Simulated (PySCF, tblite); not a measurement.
**C4H12GaNO: geometry, infrared bands and NMR shifts**

Wanted: the infrared bands and NMR shifts of C4H12GaNO (`C[N]1CC[O+](C)[GaH2-]1`), by calculation.

The runs use tblite 0.8.0 and PySCF 2.14.0, with density-fitted response routines of our own; the level of theory stands in each step. All values are computed, except where a source is named. Atoms are numbered from 0 throughout.

## 1. Starting geometry

19 atoms, charge 0, multiplicity 1; geometry from: force field or distance geometry start.

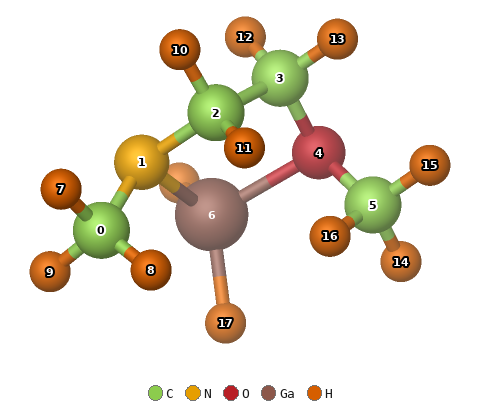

The starting geometry (carbon green, nitrogen amber, oxygen red, gallium brown, hydrogen orange), atoms numbered.

## 2. Relaxing the molecule with GFN2-xTB

Job settings and geometry (Å):

```
{"job": {"kind": "relax", "xc": "GFN2-xTB", "basis": "xTB"}, "charge": 0, "multiplicity": 1}
C     -2.130700    -0.573800     0.679300
N     -1.321800    -0.101800    -0.416000
C     -0.524600     1.071900    -0.046400
C      0.682700     1.120000    -0.907800
O      1.461900    -0.018100    -0.667700
C      1.974500    -0.046800     0.598100
Ga     0.126300    -1.291200    -0.838300
H     -2.949300     0.209200     0.782700
H     -1.612500    -0.588100     1.647600
H     -2.659300    -1.503600     0.436200
H     -1.179300     1.936500    -0.392100
H     -0.393600     1.202300     1.026000
H      0.425700     1.104800    -1.968500
H      1.323400     1.994600    -0.690000
H      2.588000    -0.982600     0.685700
H      2.602100     0.845200     0.829200
H      1.132700    -0.114400     1.338600
H      0.317100    -2.473700     0.233000
H      0.126900    -1.781200    -2.337100
```

On the command line:

```sh
$ OMP_NUM_THREADS=1 python probes_run.py task.json out
```

The driver reads the jobs from task.json and runs them one after another.

The log of the run:

```text
step      E/eV     max force
  0    -621.21687    3.633
  1    -621.65771    2.219
  2    -621.84479    1.374
  3    -621.95950    0.652
  4    -622.01143    0.506
  5    -622.03947    0.394
  6    -622.06145    0.319
  7    -622.07823    0.292
  8    -622.08899    0.218
  9    -622.09571    0.239
 10    -622.10285    0.251
 11    -622.11190    0.271
 12    -622.12238    0.296
 13    -622.13340    0.277
 14    -622.14372    0.231
 15    -622.15241    0.239
 16    -622.15921    0.189
 17    -622.16464    0.177
 18    -622.17019    0.187
 19    -622.17759    0.217
 20    -622.18751    0.297
 21    -622.19866    0.311
 22    -622.20851    0.219
 23    -622.21568    0.174
 24    -622.22098    0.212
 25    -622.22591    0.180
 26    -622.23019    0.134
 27    -622.23337    0.123
 28    -622.23607    0.113
 29    -622.23912    0.125
 30    -622.24228    0.155
 31    -622.24589    0.169
 32    -622.24891    0.133
 33    -622.25120    0.100
 34    -622.25240    0.098
 35    -622.25408    0.087
 36    -622.25543    0.099
 37    -622.25719    0.102
 38    -622.25933    0.123
 39    -622.26208    0.155
 40    -622.26497    0.139
 41    -622.26768    0.107
 42    -622.27003    0.106
 43    -622.27209    0.108
 44    -622.27399    0.105
 45    -622.27548    0.107
 46    -622.27644    0.098
 47    -622.27746    0.077
 48    -622.27834    0.050
 49    -622.27890    0.056
 50    -622.27964    0.057
 51    -622.28023    0.069
 52    -622.28089    0.061
 53    -622.28156    0.057
 54    -622.28227    0.059
 55    -622.28288    0.052
 56    -622.28336    0.042
 57    -622.28371    0.033
 58    -622.28396    0.031
 59    -622.28415    0.034
 60    -622.28431    0.030
 61    -622.28449    0.036
 62    -622.28470    0.044
 63    -622.28493    0.043
 64    -622.28519    0.039
 65    -622.28537    0.040
 66    -622.28553    0.030
 67    -622.28566    0.030
 68    -622.28575    0.024
 69    -622.28582    0.019
 70    -622.28587    0.016
 71    -622.28592    0.014
 72    -622.28595    0.013
 73    -622.28598    0.011
 74    -622.28600    0.012
 75    -622.28602    0.017
 76    -622.28606    0.021
 77    -622.28611    0.022
 78    -622.28616    0.018
 79    -622.28620    0.012
 80    -622.28622    0.011
 81    -622.28624    0.010
 82    -622.28625    0.009
```

Relaxation path: (not every step is listed)

| step | energy from step 0 (eV) | largest force (eV/Å) |
| --- | --- | --- |
| 0 | 0.0000 | 3.6334 |
| 1 | -0.4408 | 2.2189 |
| 2 | -0.6279 | 1.3736 |
| 3 | -0.7426 | 0.6521 |
| 4 | -0.7946 | 0.5061 |
| 5 | -0.8226 | 0.3941 |
| 6 | -0.8446 | 0.3192 |
| 7 | -0.8614 | 0.2919 |
| 8 | -0.8721 | 0.2178 |
| 14 | -0.9269 | 0.2313 |
| 20 | -0.9706 | 0.2966 |
| 26 | -1.0133 | 0.1341 |
| 32 | -1.0320 | 0.1326 |
| 38 | -1.0425 | 0.1233 |
| 44 | -1.0571 | 0.1050 |
| 50 | -1.0628 | 0.0574 |
| 56 | -1.0665 | 0.0425 |
| 62 | -1.0678 | 0.0445 |
| 68 | -1.0689 | 0.0244 |
| 74 | -1.0691 | 0.0121 |
| 77 | -1.0692 | 0.0217 |
| 78 | -1.0693 | 0.0179 |
| 79 | -1.0693 | 0.0122 |
| 80 | -1.0693 | 0.0107 |
| 81 | -1.0694 | 0.0098 |
| 82 | -1.0694 | 0.0090 |

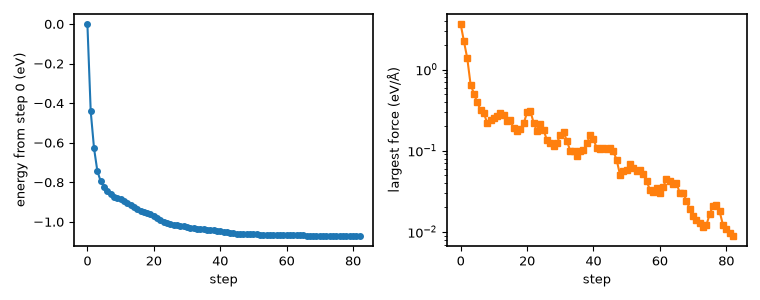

Energy and largest force along the relaxation.

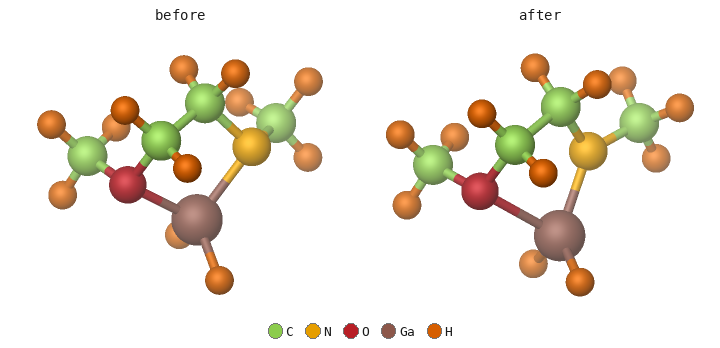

The geometry before (left) and after (right).

Distances of close pairs at the start and the end, largest changes first:

| bond | before (Å) | after (Å) | change (Å) |
| --- | --- | --- | --- |
| O4–Ga6 | 1.853 | 2.155 | +0.302 |
| Ga6–H17 | 1.607 | 1.549 | -0.058 |
| N1–Ga6 | 1.921 | 1.867 | -0.054 |
| O4–C5 | 1.366 | 1.419 | +0.053 |
| C2–C3 | 1.484 | 1.529 | +0.045 |
| C0–H7 | 1.137 | 1.100 | -0.038 |
| C2–H10 | 1.138 | 1.101 | -0.037 |
| C5–H14 | 1.122 | 1.090 | -0.032 |

The end geometry stands in the next job.

## 3. Infrared spectrum with GFN2-xTB

Job settings and geometry (Å):

```
{"job": {"kind": "ir", "xc": "GFN2-xTB", "basis": "xTB"}, "charge": 0, "multiplicity": 1}
C     -2.324571    -0.462629     0.692396
N     -1.033395    -0.306265     0.052634
C     -0.569457     1.067000     0.047375
C      0.683338     1.125454    -0.827039
O      1.514567    -0.015676    -0.642727
C      2.175695    -0.050470     0.612695
Ga     0.001813    -1.527130    -0.907756
H     -3.113477     0.096816     0.169362
H     -2.296290    -0.108626     1.731833
H     -2.587201    -1.521437     0.691632
H     -1.318577     1.758367    -0.369056
H     -0.346084     1.412644     1.072220
H      0.381385     1.072030    -1.878201
H      1.264763     2.039238    -0.654978
H      2.842147    -0.913038     0.586971
H      2.758784     0.865597     0.750619
H      1.468067    -0.170376     1.437825
H      0.468571    -2.770765    -0.110188
H      0.020119    -1.581483    -2.463079
```

The log of the run:

```text
mode    cm-1     km/mol
  1      70.2      1.02
  2     113.7      1.43
  3     149.0     15.13
  4     154.4      1.39
  5     191.6     14.94
  6     210.7      4.37
  7     238.8      1.88
  8     268.6      4.36
  9     310.3     14.83
 10     336.7     13.05
 11     408.8     68.08
 12     422.6     54.94
 13     480.2     39.01
 14     518.5    192.19
 15     588.5     69.38
 16     735.8    327.96
 17     837.6      5.70
 18     899.5     52.09
 19     992.2     10.27
 20    1033.6     32.21
 21    1059.8     36.93
 22    1091.2     32.46
 23    1115.2      1.45
 24    1124.6      6.79
 25    1146.7     31.82
 26    1159.0     36.08
 27    1177.3     27.50
 28    1201.1     12.35
 29    1251.7     22.63
 30    1317.2     16.13
 31    1329.9      2.48
 32    1396.4      4.41
 33    1415.1      3.76
 34    1436.1      3.56
 35    1452.1      8.20
 36    1464.0      5.43
 37    1475.9      0.94
 38    1508.1      9.13
 39    1513.6      2.27
 40    1664.6    518.96
 41    1704.9    314.81
 42    2785.2     94.36
 43    2848.6     65.85
 44    2849.3     92.77
 45    2888.9    110.41
 46    2914.2     56.30
 47    2937.9     19.92
 48    2945.0     27.48
 49    2949.8     23.96
 50    2978.8     31.78
 51    3004.8      8.00
```

Which atoms move in the most intense modes:

| cm⁻¹ | km/mol | atoms |
| --- | --- | --- |
| 518 | 192.2 | H18 52 %, H17 30 % |
| 588 | 69.4 | C3 24 %, O4 15 %, C2 14 % |
| 736 | 328.0 | H17 51 %, H18 47 % |
| 1665 | 519.0 | H18 96 % |
| 1705 | 314.8 | H17 96 % |
| 2785 | 94.4 | H11 75 %, H10 17 % |
| 2849 | 92.8 | H7 62 %, H8 25 % |
| 2889 | 110.4 | H8 68 %, H7 27 % |

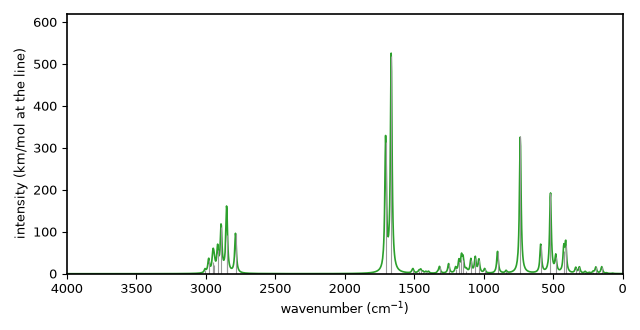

The infrared spectrum from these modes, unscaled. Lines are broadened to a width of 14 cm⁻¹ (Lorentzian).

## 4. NMR shieldings: PBE0/pcSseg-1

The job, as its differences from that of step 3:

```diff
@@ -1,2 +1,2 @@
-{"job": {"kind": "ir", "xc": "GFN2-xTB", "basis": "xTB"}, "charge": 0, "multiplicity": 1}
+{"job": {"kind": "nmr", "xc": "PBE0", "basis": "pcSseg-1"}, "charge": 0, "multiplicity": 1}
 C     -2.324571    -0.462629     0.692396
```

Method: GIAO PBE0/pcSseg-1 NMR shielding, non-relativistic, gas phase.

The log of the run:

```text
coarse grid: 68104 points
cycle   1  E = -2213.5090750400  dE =  1.554e-01  |g| = 1.050e+00  |ddm| = 3.823e+00
cycle   2  E = -2213.4014791082  dE =  1.076e-01  |g| = 1.314e+00  |ddm| = 1.478e+00
cycle   3  E = -2213.6155381508  dE = -2.141e-01  |g| = 1.675e-01  |ddm| = 1.033e+00
cycle   4  E = -2213.6203497870  dE = -4.812e-03  |g| = 6.912e-02  |ddm| = 1.772e-01
cycle   5  E = -2213.6210494947  dE = -6.997e-04  |g| = 8.419e-03  |ddm| = 6.288e-02
cycle   6  E = -2213.6210625130  dE = -1.302e-05  |g| = 2.448e-03  |ddm| = 1.078e-02
cycle   7  E = -2213.6210634729  dE = -9.599e-07  |g| = 1.100e-03  |ddm| = 2.857e-03
final grid: 144792 points
cycle   8  E = -2213.6211689157  dE =  3.124e-07  |g| = 1.787e-03  |ddm| = 2.690e-03
cycle   9  E = -2213.6211678194  dE =  1.096e-06  |g| = 2.999e-03  |ddm| = 3.796e-03
cycle  10  E = -2213.6211695234  dE = -1.704e-06  |g| = 4.864e-05  |ddm| = 2.368e-03
cycle  11  E = -2213.6211695240  dE = -5.157e-10  |g| = 1.202e-05  |ddm| = 5.860e-05
converged SCF energy = -2213.6211695240

GIAO shielding tensors (ppm)
atom      isotropic    diamagn.    paramagn.     s11        s22        s33       span
  0 C      146.033     241.473     -95.440    117.838    135.574    184.687     66.849
  1 N      247.889     332.183     -84.294    188.794    262.834    292.039    103.245
  2 C      131.206     247.302    -116.095    106.843    113.746    173.029     66.186
  3 C      110.399     248.481    -138.082     73.633     99.642    157.920     84.286
  4 O      312.767     398.766     -85.999    283.329    311.129    343.844     60.515
  5 C      126.828     246.619    -119.791     87.812    108.089    184.582     96.770
  6 Ga    1402.818    2640.734   -1237.916   1319.577   1350.527   1538.348    218.771
  7 H       28.905      28.108       0.797     23.634     26.700     36.381     12.746
  8 H       29.023      28.985       0.038     23.966     26.632     36.471     12.504
  9 H       28.610      29.032      -0.422     23.330     26.615     35.885     12.555
 10 H       28.884      31.080      -2.196     25.383     25.918     35.350      9.966
 11 H       28.137      32.082      -3.945     24.541     25.986     33.883      9.342
 12 H       27.151      31.069      -3.918     22.918     25.191     33.345     10.427
 13 H       28.023      30.644      -2.621     23.149     26.975     33.946     10.797
 14 H       27.816      29.041      -1.225     23.373     25.257     34.817     11.444
 15 H       28.531      28.989      -0.458     24.708     25.447     35.438     10.730
 16 H       27.685      31.135      -3.449     23.304     26.286     33.466     10.162
 17 H       26.760      30.099      -3.339     20.494     21.847     37.938     17.444
 18 H       26.597      29.909      -3.313     20.074     21.634     38.082     18.008
```

Wall time 70 s (1 thread of Arm Neoverse N1, shared host); peak memory 0.85 GiB.

Shifts follow as δ = σ(reference) − σ, with reference shieldings (ppm) from runs at the same level and on the same kind of geometry: 1H TMS 31.72, 13C TMS 186.9, 15N NH3 267.7, 17O H2O 336.1. The references are single molecules in the gas phase, so shifts against H2O, NH3, PH3, H3PO4 or CFCl3 are not on the usual liquid scales and can be off by tens of ppm. Atoms listed in one row are averaged.

| atoms | environment | σ (ppm) | δ (ppm) |
| --- | --- | --- | --- |
| C3 | sp3 CH2 bonded to O | 110.4 | 76.5 |
| C5 | methyl carbon bonded to O | 126.8 | 60.1 |
| C2 | sp3 CH2 bonded to N | 131.2 | 55.7 |
| C0 | methyl carbon bonded to N | 146.0 | 40.9 |
| H17, H18 | hydrogen on a Ga bonded to N, O, in a 5-membered ring | 26.68 | 5.04 |
| H12, H13 | hydrogen on an sp3 CH2 bonded to O | 27.59 | 4.13 |
| H14, H15, H16 | hydrogen on a methyl carbon bonded to O | 28.01 | 3.71 |
| H10, H11 | hydrogen on an sp3 CH2 bonded to N | 28.51 | 3.21 |
| H7, H8, H9 | hydrogen on a methyl carbon bonded to N | 28.85 | 2.87 |
| N1 | nitrogen bonded to 2 C, Ga, in a 5-membered ring | 247.9 | 19.8 |
| O4 | donor oxygen of a Lewis adduct | 312.8 | 23.3 |
| Ga6 | Ga bonded to N, O, 2 H, in a 5-membered ring | 1403 | – |

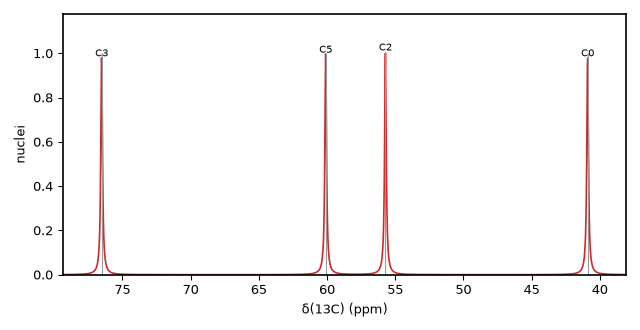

13C lines at the computed shifts, without couplings. Lines are broadened to a width of 0.14 ppm (Lorentzian).

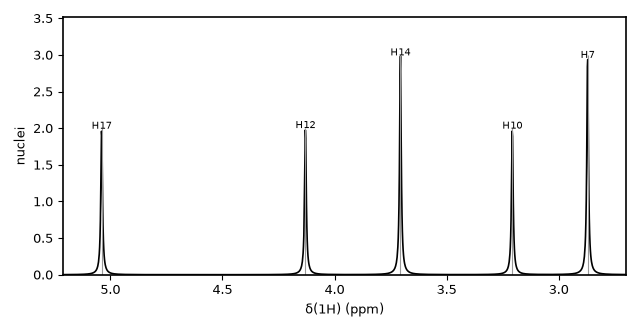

1H lines at the computed shifts, without couplings. Lines are broadened to a width of 0.01 ppm (Lorentzian).

Charges from the same density, by scheme (e):

| atoms | Mulliken | IAO | Hirshfeld | ESP fit |
| --- | --- | --- | --- | --- |
| C0 | -0.04 | -0.29 | -0.08 | -0.47 |
| N1 | -0.93 | -0.51 | -0.23 | -0.27 |
| C2 | 0.02 | -0.15 | -0.04 | -0.11 |
| C3 | 0.01 | -0.07 | 0.01 | -0.24 |
| O4 | -0.58 | -0.31 | -0.07 | -0.19 |
| C5 | -0.04 | -0.21 | -0.02 | -0.25 |
| Ga6 | 0.71 | 0.53 | 0.35 | 0.68 |

IAO charges:

C0 -0.29; N1 -0.51; C2 -0.15; C3 -0.07; O4 -0.31; C5 -0.21; Ga6 0.53; H7 0.11; H8 0.12; H9 0.14; H10 0.12; H11 0.10; H12 0.16; H13 0.14; H14 0.17; H15 0.14; H16 0.15; H17 -0.17; H18 -0.18

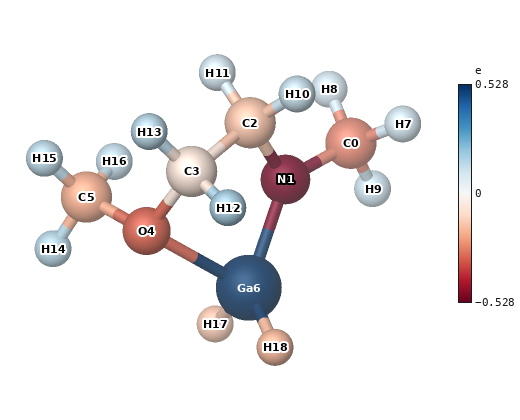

IAO charges, as colours on the atoms.

Mayer bond orders: C0–N1 1.00, N1–C2 0.99, C2–C3 1.05, C3–O4 0.84, O4–C5 0.86, O4–Ga6 0.23, Ga6–N1 0.68.

Ring of atoms N1, C2, C3, O4, Ga6: NICS(0) -6.1, NICS(1) -2.6, NICS(1)zz -1.4 ppm (means of both faces).

## 5. Results

```
                                                              quantity                             value
                             strongest single infrared mode (GFN2-xTB)             1665 cm⁻¹, 519 km/mol
                                          zero-point energy (GFN2-xTB)                     94.5 kcal/mol
                                13C shifts against TMS (PBE0/pcSseg-1)        76.5, 60.1, 55.7, 40.9 ppm
1H shifts against TMS (PBE0/pcSseg-1, means over atoms taken as alike)  5.04, 4.13, 3.71, 3.21, 2.87 ppm
                                15N shifts against NH3 (PBE0/pcSseg-1)                          19.8 ppm
                                17O shifts against H2O (PBE0/pcSseg-1)                          23.3 ppm
                                      shieldings of Ga (PBE0/pcSseg-1)                    Ga6 1402.8 ppm
```

Relaxing lowered the energy by 1.069 eV in 82 steps; the close pair that moved most is O4–Ga6, from 1.853 to 2.155 Å. No mode is imaginary among the 51: a minimum at this level. The strongest single mode, at 1665 cm⁻¹, moves mainly H18. Unscaled tight-binding wavenumbers are off by several per cent, some by more. Its intensities can rank the bands wrongly. At PBE0/pcSseg-1: The widest tensor belongs to Ga6: span 219 ppm, with a paramagnetic part of -1238 ppm. Spin-orbit coupling is left out, which matters for shieldings and couplings at and beside the heavy atoms.
